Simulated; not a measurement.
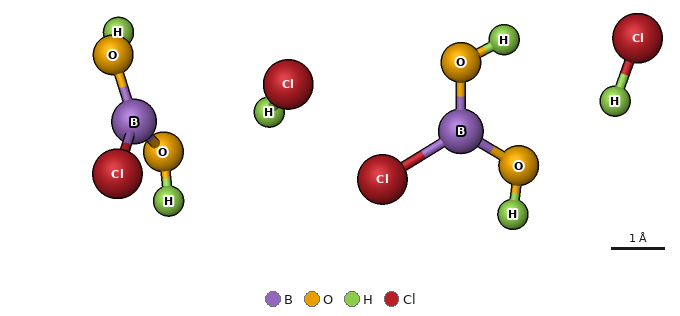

Two geometries of BH3O2Cl2, drawn at one scale. One is the start of a relaxation, the other its converged end. A ball-and-stick model, seen at a tilt.

Method: RHF/def2-SVP. (no spin polarisation; force threshold 0.03 eV/Å; at most 50 steps)

Which geometry has the lower energy?

Answer. The right one is the relaxed one. The run was meant to prepare an end point of a later path (reaction) calculation, from a guessed geometry; whether the relaxed structure still is that end point isn't judged here. A Cl atom moves most after the best rigid fit: 1.81 Å. By element the largest moves are Cl 1.81 Å, H 1.27 Å, O 0.81 Å, B 0.31 Å. Among the contacts that change: Cl–H 1.319 → 1.277 Å, B–O 1.379 → 1.355 Å, B–Cl 1.777 → 1.782 Å. Over 19 accepted moves (21 points after the start) the energy falls by 6.40 kcal/mol. The largest force component goes from 1.1 to 0.015 eV/Å. The line search rejected the trial steps at points 5, 12 of the run, counted from 0. The run took 37 s on 1 thread of Arm Neoverse V2, on a shared host, peak memory 0.17 GiB.

Limits of the set-up: the start holds two separate molecules, 2.2 Å apart at their closest, whose relative position is a soft coordinate and is computed without a dispersion correction; Hartree-Fock leaves out electron correlation.
